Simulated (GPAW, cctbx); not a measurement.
## How far are the atoms of Zr2TiNi2 from free atoms?

Question: by how much does bonding change the X-ray structure factors of Zr2TiNi2, and what does a routine refinement make of it?

The start was made by putting kin elements into a known structure type; the compound need not exist, or be stable, in this form. All numbers below are calculated.

## Step 1: Relax the structure

The density hangs on the geometry, so cell and atoms are relaxed first, with the symmetry held. The cutoff is set higher than for the density because stress converges slowly with plane waves.

Settings: GPAW 26.7.0, PBE, 570 eV, 6×3×3 k-points (along the axes of the calculation cell), Fermi–Dirac width 0.1 eV, spin-polarised, BFGS to 0.03 eV/Å.

```text
cell
1.0
     0.000000000    0.000000000    3.241000000
     6.799000000    0.000000000    0.000000000
     0.000000000    6.799000000    0.000000000
Zr Ni Ti
4 4 2
Direct
0.500000000 0.168200000 0.331800000
0.500000000 0.831800000 0.668200000
0.500000000 0.331800000 0.831800000
0.500000000 0.668200000 0.168200000
0.000000000 0.373800000 0.126200000
0.000000000 0.873800000 0.373800000
0.000000000 0.126200000 0.626200000
0.000000000 0.626200000 0.873800000
0.000000000 0.000000000 0.000000000
0.000000000 0.500000000 0.500000000
```

```console
$ OMP_NUM_THREADS=1 mpirun -n 4 gpaw python run.py > gpaw.log
```

```text
BFGS:    0      -74.352627        2.145596
BFGS:    1      -74.548428        1.971945
BFGS:    2      -75.223119        1.189639
BFGS:    3      -75.541452        0.492410
...
BFGS:   16      -75.668996        0.125323
BFGS:   17      -75.671725        0.076613
BFGS:   18      -75.672359        0.028507
cell  3.2911 7.1794 7.1794  90.00 90.00 90.00
volume 169.640 A^3, largest force 0.008 eV/A, largest stress 0.27 GPa
```

The cell moved far, while the k-mesh and basis were chosen for the start, so the final shape may be somewhat biased.

After 18 steps the volume has changed by +13.2 % and the energy by -1.320 eV; the largest stress left is 0.27 GPa. It took 25 min on 4 cores of Intel(R) Xeon(R) Platinum 8488C (Sapphire Rapids) (shared host), peak memory 2.1 GiB.

Relaxed structure: P4/mbm (no. 127), a = 7.1794 Å, b = 7.1794 Å, c = 3.2911 Å, α = 90.00°, β = 90.00°, γ = 90.00°.

| atom | mult. | x | y | z |
| --- | --- | --- | --- | --- |
| Zr1 | 4 | 0.1723 | 0.3277 | 1/2 |
| Ni1 | 4 | 0.3748 | 0.1252 | 0 |
| Ti1 | 2 | 0 | 0 | 0 |

## Step 2: Density and charge transfer

X-rays see the whole electron density, so the PAW density is rebuilt with its core regions. Subtracting spherical free atoms from the same code cancels the cores and leaves the deformation density Δρ, the part due to bonding.

Settings: PBE, 450 eV, 7×4×4 k-points (along the axes of the calculation cell), Fermi–Dirac width 0.1 eV, spin-polarised; primitive cell of 10 atoms.

```console
$ OMP_NUM_THREADS=1 mpirun -n 4 gpaw python run.py > gpaw.log
```

```text
|iter:   1|       0s |  -79.050016 | +0.59 |       |  +6.0115|
|iter:   2|       6s |  -75.753368 | -0.57 | -0.96 |  +5.7572|
|iter:   3|      12s |  -74.492964 | -0.74 | -1.08 |  +4.7849|
...
|iter:  18|     108s |  -75.224851c| -6.32 | -4.11c|  +0.0064|
|iter:  19|     115s |  -75.224864c| -6.84 | -4.42c|  +0.0026|
|iter:  20|     121s |  -75.224867c| -7.51c| -4.74c|  +0.0017|
```

```text
grid (36, 72, 72)  electrons 316.000  moved by bonding 1.829 e
deformation density beyond 0.5 A of the nuclei: max 0.138, min -0.134 e/A^3
atom        x       y       z   Voronoi charge  moment
Zr1    0.5000  0.1723  0.3277      0.249       0.00
Zr2    0.5000  0.8277  0.6723      0.249       0.00
Zr3    0.5000  0.3277  0.8277      0.249       0.00
Zr4    0.5000  0.6723  0.1723      0.249       0.00
Ni5    0.0000  0.3748  0.1252     -0.292      -0.00
Ni6    0.0000  0.8748  0.3748     -0.292      -0.00
Ni7    0.0000  0.1252  0.6252     -0.292      -0.00
Ni8    0.0000  0.6252  0.8748     -0.292      -0.00
Ti9    0.0000  0.0000  0.0000      0.087       0.00
Ti10   0.0000  0.5000  0.5000      0.087       0.00
mean inner potential of superposed free atoms 24.927 V
total magnetic moment 0.002 muB
```

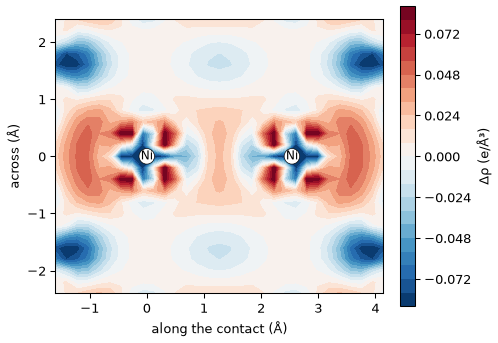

Deformation density in a plane through the shortest contact of the Ni atom at the origin; red gains electrons, blue loses them.

Ni gains most (-0.29 e) and Zr loses most (+0.25 e), as electronegativity suggests. Along the shortest contact from the Ni atom at the map's origin, Ni–Ni at 2.54 Å, Δρ is +0.03 e/Å³ at the midpoint: little piles up between the atoms. At the midpoints of other shortest contacts it is +0.03 (Zr–Ni, 2.63 Å), +0.03 (Ni–Ti, 2.84 Å), -0.01 (Zr–Ti, 3.13 Å) and -0.01 (Zr–Zr, 3.29 Å) e/Å³. Point values carry grid noise of about 0.01 e/Å³. The moments given at the start die out. The run needed 20 iterations, 2.5 min.

## Step 3: From the density to structure factors

The Fourier components of Δρ, added to those of the free atoms, give the static X-ray structure factors; the Mott–Bethe relation turns them into the Fourier components V of the potential that fast electrons feel.

```text
static structure factors of the conventional cell: F in electrons, V (Mott-Bethe) in volts
   h  k  l      d  |F| table  |F| free   |F| DFT   change   |V| free  |V| DFT  change %
   1  1  0  5.0766    44.738    44.751    45.006    0.255     1.603    1.426    -11.1
   2  0  0  3.5897    41.032    41.117    41.181    0.064     1.663    1.640     -1.3
   0  0  1  3.2911     3.829     4.007     2.910   -1.098     0.002    0.319        -
   2  1  0  3.2107    30.627    30.726    30.132   -0.595     1.963    2.128      8.4
   1  1  1  2.7616    16.039    16.042    15.467   -0.575     1.491    1.610      7.9
   2  2  0  2.5383    71.856    71.720    71.373   -0.347     3.923    3.983      1.5
   2  0  1  2.4259   101.243   101.071   100.575   -0.496     5.147    5.226      1.5
   2  1  1  2.2982   150.444   150.062   149.964   -0.098     6.602    6.616      0.2
   3  1  0  2.2703   130.630   130.256   130.007   -0.249     6.189    6.224      0.6
   2  2  1  2.0099     7.501     7.545     7.615    0.071     0.141    0.149      5.5
   3  2  0  1.9912    67.712    67.357    67.164   -0.193     2.758    2.779      0.7
   3  1  1  1.8688    14.817    14.543    14.340   -0.203     1.037    1.056      1.8
   4  0  0  1.7949    91.740    91.286    91.076   -0.211     3.152    3.170      0.6
   4  1  0  1.7413    90.370    90.352    90.395    0.042     3.320    3.316     -0.1
```

The largest X-ray change is -1.10 e on 001, 27.4 % of |F|. For electrons V goes as (Z − F)/g², so a change of F counts against Z − F, which is small at low angle and wherever the atoms' terms cancel: |V| of 110 moves by -11.1 % (1.60 to 1.43 V) against +0.6 % in |F|. The tabulated Hartree–Fock atoms differ from the free DFT atoms by up to 0.45 e, so the choice of reference atom matters too.

## Step 4: Refining ordinary atoms against data with bonding

Routine crystallography fits spherical atoms. To see the bias, intensities are simulated from tabulated atoms plus the DFT change ΔF, so that bonding alone can misfit (5440 reflections of the full sphere, merged to the counts below, to 0.5 Å, 1 % proportional noise plus counting noise, assumed isotropic U as listed, Δρ smeared by the mean U) and refined with cctbx over different ranges.

| range | data | R1 | GooF | U Zr1 (true 0.0049) | U Ni1 (true 0.0056) | U Ti1 (true 0.006) | largest shift (Å) | Δρ max, min (e/Å³) |
| --- | --- | --- | --- | --- | --- | --- | --- | --- |
| all data | 431 | 0.0042 | 1.02 | 0.0049 | 0.0056 | 0.0060 | 0.0001 | 0.22, -0.31 |
| low resolution, d > 0.84 | 102 | 0.0036 | 1.20 | 0.0049 | 0.0056 | 0.0061 | 0.0003 | 0.13, -0.13 |
| high order, d < 0.75 | 294 | 0.0045 | 0.95 | 0.0049 | 0.0056 | 0.0060 | 0.0000 | 0.17, -0.23 |
| occupancies free, d > 0.7 | 168 | 0.0037 | 1.08 | 0.0049 | 0.0057 | 0.0059 | 0.0001 | 0.14, -0.19 |

With all data GooF is 1.02, so at this noise the bonding hardly shows; the top residual peak, near noise level, lies 0.99 Å from Zr and 1.64 Å from Ni. No U is off by more than 3 s.u. at low resolution. With Zr1 held at 1 and the scale free, the other occupancies refine to Ni1 1.002(0.001) and Ti1 0.997(0.002), within three s.u. of full.

## Step 5: Answer

Bonding moves 1.83 e in the primitive cell of Zr2TiNi2 and changes the structure factors of the conventional cell in the table above by at most 1.10 e (001, 27.4 %). The shortest bond, Ni–Ni, has Δρ = +0.03 e/Å³ at its midpoint. With all data GooF is 1.02, so at this noise the bonding hardly shows. Limits: static density, frozen cores, no spin–orbit coupling.

[Outputs are excerpts: Python notices, other lines and further rows are left out; steps that failed or that the build refused (PBEsol, TPSS) are not shown.]

[Logs are printed without paths, hosts, clocks, repeated set-up lines and the standing remarks that a program may print on its own settings, such as how far it seeks lower states.]
